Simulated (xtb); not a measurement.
**Geometry relaxation, with input and output: C₂H₆SSi (part 1 of 3)**

- system: C₂H₆SSi
- method: GFN2-xTB (xtb 6.7.1)

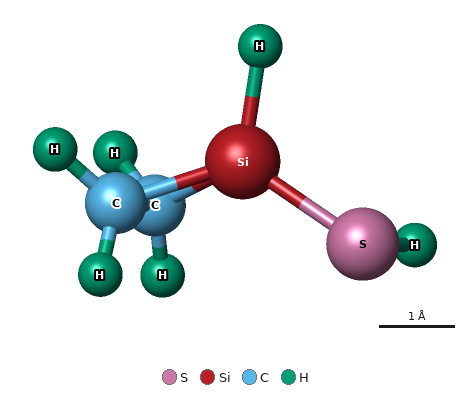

Fig. 1: The input geometry (ball-and-stick view, seen at a tilt). Bond lengths as drawn: C–C 1.47 Å, C–H 1.09 to 1.12 Å, C–Si 1.79 to 1.81 Å, H–S 1.36 Å, H–Si 1.58 Å and S–Si 2.04 Å.

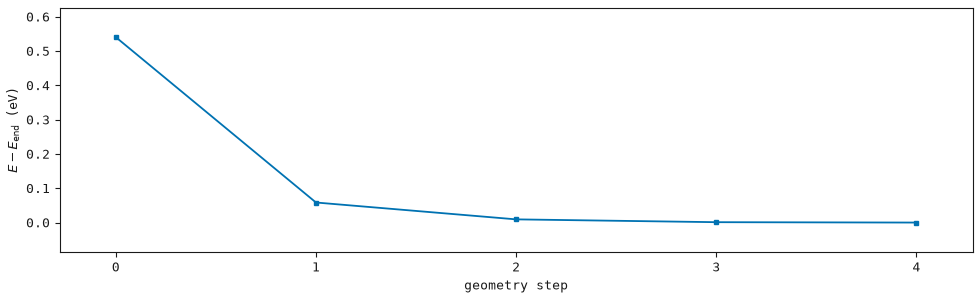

Fig. 2: Progress of the relaxation, step by step (steps are counted from 0).

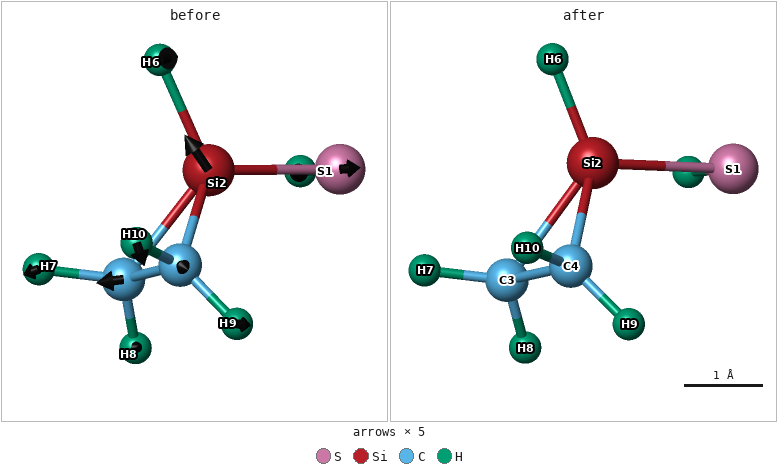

Fig. 3: Before (left) and after (right) the relaxation, at one scale (ball-and-stick view, seen at a tilt). The black arrows give the displacements, magnified 5 times. The largest move after the best rigid fit is that of Si2, 0.11 Å. Largest moves by element: Si 0.11 Å, H 0.09 Å, C 0.07 Å, S 0.06 Å. Distances before and after: Si2–H6 1.576 → 1.448 Å, S1–Si2 2.036 → 2.146 Å, Si2–C3 1.793 → 1.880 Å, Si2–C4 1.805 → 1.878 Å. Among the angles that change: C4–Si2–H6 116.3° → 123.0°, S1–Si2–C4 124.1° → 117.9°, Si2–S1–H5 101.1° → 96.2°. The energy falls by 0.541 eV in 4 geometry steps. (Atoms are counted from 1 in the order of the input.)

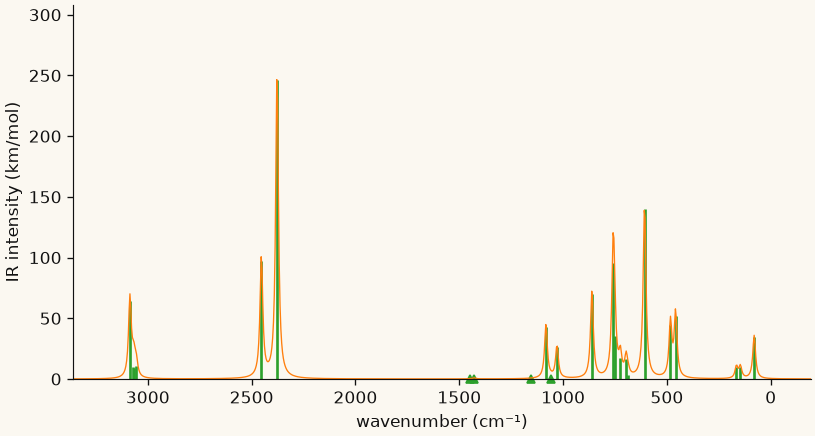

Fig. 4: Harmonic infrared spectrum, unscaled: sticks (degenerate modes added up, dark ones marked on the axis) with a Lorentzian envelope of 16 cm⁻¹ full width, scaled to the tallest stick. 24 modes from 80 to 3086 cm⁻¹, none imaginary. The strongest line is at 2377 cm⁻¹ (247 km/mol).

The input and output of the run follow.

Input file (mol.xyz)
```
10
start
S     -1.150530     1.478670    -1.618610
Si    -0.586360     0.559180     0.107920
C      0.261330    -1.021080     0.091750
C      1.115150     0.105440     0.504930
H     -2.086020     0.607460    -2.085090
H     -1.526590     0.878600     1.332020
H      0.111980    -1.757310     0.912360
H      0.477410    -1.578830    -0.816890
H      1.915170     0.371470    -0.178870
H      1.490560     0.151320     1.560670
```

Run as:
```bash
xtb mol.xyz --gfn 2 --ohess loose | tee xtb.out
```

Output
```
* xtb version 6.7.1
   ID    Z sym.   atoms
    1   16 S      1
    2   14 Si     2
    3    6 C      3, 4
    4    1 H      5-10

           -------------------------------------------------
          |                Calculation Setup                |
           -------------------------------------------------

          program call               : xtb mol.xyz --gfn 2 --ohess loose
          coordinate file            : mol.xyz
          omp threads                :                     1

           -------------------------------------------------
          |                 G F N 2 - x T B                 |
           -------------------------------------------------

      * Hamiltonian:
        H0-scaling (s, p, d)           1.850000    2.230000    2.230000
        zeta-weighting                 0.500000
      * Dispersion:
        s8                             2.700000
        a1                             0.520000
        a2                             5.000000
        s9                             5.000000
      * Repulsion:
        kExp                           1.500000    1.000000
        rExp                           1.000000
      * Coulomb:
        alpha                          2.000000
        third order                    shell-resolved
        anisotropic                    true
        a3                             3.000000
        a5                             4.000000
        cn-shift                       1.200000
        cn-exp                         4.000000
        max-rad                        5.000000

          ...................................................
          :                      SETUP                      :
          :.................................................:
          :  # basis functions                  34          :
          :  # atomic orbitals                  32          :
          :  # shells                           16          :
          :  # electrons                        24          :
          :  max. iterations                   250          :
          :  Hamiltonian                  GFN2-xTB          :
          :  restarted?                      false          :
          :  GBSA solvation                  false          :
          :  PC potential                    false          :
          :  electronic temp.          300.0000000     K    :
          :  accuracy                    1.0000000          :
          :  -> integral cutoff          0.2500000E+02      :
          :  -> integral neglect         0.1000000E-07      :
          :  -> SCF convergence          0.1000000E-05 Eh   :
          :  -> wf. convergence          0.1000000E-03 e    :
          :  Broyden damping             0.4000000          :
          :  net charge                          0          :
          :  unpaired electrons                  0          :
          ...................................................

 iter      E             dE          RMSdq      gap      omega  full diag
   1    -12.3226685 -0.123227E+02  0.608E+00    4.25       0.0  T
   2    -12.3872306 -0.645621E-01  0.247E+00    4.03       1.0  T
   3    -12.3955325 -0.830193E-02  0.276E+00    4.33       1.0  T
   4    -12.4126724 -0.171399E-01  0.130E+00    4.14       1.0  T
   5    -12.4125846  0.878622E-04  0.748E-01    4.15       1.0  T
   6    -12.4129405 -0.355929E-03  0.261E-01    4.14       1.0  T
   7    -12.4131757 -0.235196E-03  0.808E-02    4.12       1.0  T
   8    -12.4131899 -0.142025E-04  0.232E-02    4.12       1.4  T
   9    -12.4131897  0.169263E-06  0.134E-02    4.12       2.4  T
  10    -12.4131900 -0.274561E-06  0.602E-03    4.12       5.3  T
  11    -12.4131900 -0.236493E-07  0.353E-03    4.12       9.0  T
  12    -12.4131901 -0.400493E-07  0.637E-04    4.12      49.6  T
  13    -12.4131901 -0.132960E-10  0.299E-04    4.12     105.7  T

   *** convergence criteria satisfied after 13 iterations ***

         #    Occupation            Energy/Eh            Energy/eV
      -------------------------------------------------------------
         1        2.0000           -0.7713867             -20.9905
       ...           ...                  ...                  ...
         6        2.0000           -0.4998682             -13.6021
         7        2.0000           -0.4824129             -13.1271
         8        2.0000           -0.4430375             -12.0557
         9        2.0000           -0.4340697             -11.8116
        10        2.0000           -0.4245149             -11.5516
        11        2.0000           -0.3958595             -10.7719
        12        2.0000           -0.3652663              -9.9394 (HOMO)
        13                         -0.2138838              -5.8201 (LUMO)
        14                         -0.1853507              -5.0436
        15                         -0.1670017              -4.5443
        16                         -0.1507419              -4.1019
        17                         -0.1120451              -3.0489
       ...                                ...                  ...
        32                          0.9426540              25.6509
      -------------------------------------------------------------
                  HL-Gap            0.1513825 Eh            4.1193 eV
             Fermi-level           -0.2895750 Eh           -7.8797 eV

 SCC (total)                   0 d,  0 h,  0 min,  0.006 sec
 SCC setup                      ...        0 min,  0.000 sec (  1.478%)
 Dispersion                     ...        0 min,  0.000 sec (  0.744%)
 classical contributions        ...        0 min,  0.000 sec (  0.232%)
 integral evaluation            ...        0 min,  0.001 sec ( 15.745%)
 iterations                     ...        0 min,  0.003 sec ( 51.149%)
 molecular gradient             ...        0 min,  0.002 sec ( 29.138%)
 printout                       ...        0 min,  0.000 sec (  1.348%)

         :::::::::::::::::::::::::::::::::::::::::::::::::::::
         ::                     SUMMARY                     ::
         :::::::::::::::::::::::::::::::::::::::::::::::::::::
         :: total energy             -12.254297882940 Eh    ::
         :: gradient norm              0.157704405939 Eh/a0 ::
         :: HOMO-LUMO gap              4.119328493110 eV    ::
         ::.................................................::
         :: SCC energy               -12.413184374336 Eh    ::
         :: -> isotropic ES            0.021163793693 Eh    ::
         :: -> anisotropic ES          0.001594047775 Eh    ::
         :: -> anisotropic XC          0.003938584374 Eh    ::
         :: -> dispersion             -0.005977305654 Eh    ::
         :: repulsion energy           0.158886491395 Eh    ::
         :: add. restraining           0.000000000000 Eh    ::
         :: total charge              -0.000000000000 e     ::
         :::::::::::::::::::::::::::::::::::::::::::::::::::::

      -----------------------------------------------------------
     |                   =====================                   |
     |                        A N C O P T                        |
     |                   =====================                   |
     |               Approximate Normal Coordinate               |
     |                Rational Function Optimizer                |
      -----------------------------------------------------------
      -----------------------------------------------------------
     |                   =====================                   |
     |                        A N C O P T                        |
     |                   =====================                   |
     |               Approximate Normal Coordinate               |
     |                Rational Function Optimizer                |
      -----------------------------------------------------------

          ...................................................
          :                      SETUP                      :
          :.................................................:
          :   optimization level             loose          :
          :   max. optcycles                   200          :
          :   ANC micro-cycles                  20          :
          :   degrees of freedom                24          :
          :.................................................:
          :   RF solver                   davidson          :
          :   write xtbopt.log                true          :
          :   linear?                        false          :
          :   energy convergence         0.5000000E-04 Eh   :
          :   grad. convergence          0.4000000E-02 Eh/α :
          :   maxmium RF displ.          1.0000000          :
          :   Hlow (freq-cutoff)         0.1000000E-01      :
          :   Hmax (freq-cutoff)         5.0000000          :
          :   S6 in model hess.         20.0000000          :
          ...................................................

generating ANC from exact Hessian ...
Using Lindh-Hessian (1995)
 Shifting diagonal of input Hessian by    8.5022629446581659E-003
 Lowest  eigenvalues of input Hessian
    0.000000    0.000000    0.000000    0.000000    0.000000    0.000000
    0.010000    0.011856    0.015569    0.020515    0.021576    0.026276
    0.046287    0.047737    0.054362    0.095068    0.122845    0.127677
 Highest eigenvalues
    0.750984    0.921953    1.034033    1.092274    1.198481    1.679271

........................................................................
.............................. CYCLE    1 ..............................
........................................................................

 iter      E             dE          RMSdq      gap      omega  full diag
   1    -12.4131901 -0.124132E+02  0.140E-04    4.12       0.0  T
   2    -12.4131901 -0.277574E-10  0.864E-05    4.12     366.2  T
   3    -12.4131901 -0.536318E-10  0.502E-05    4.12     629.8  T
     SCC iter.                  ...        0 min,  0.001 sec
     gradient                   ...        0 min,  0.002 sec
 * total energy  :   -12.2542979 Eh     change       -0.1730882E-09 Eh
   gradient norm :     0.1577045 Eh/α   predicted     0.0000000E+00 (-100.00%)
   displ. norm   :     0.2666453 α      lambda       -0.3089444E-01
   maximum displ.:     0.1843138 α      in ANC's #18, #11, #13, ...

........................................................................
.............................. CYCLE    2 ..............................
........................................................................
```

Run time: the xtb run behind this (10 atoms in its input) took 0.37 s of wall time on one thread of Intel Xeon at 2.7 GHz. The host was shared with other jobs, which can slow a run.
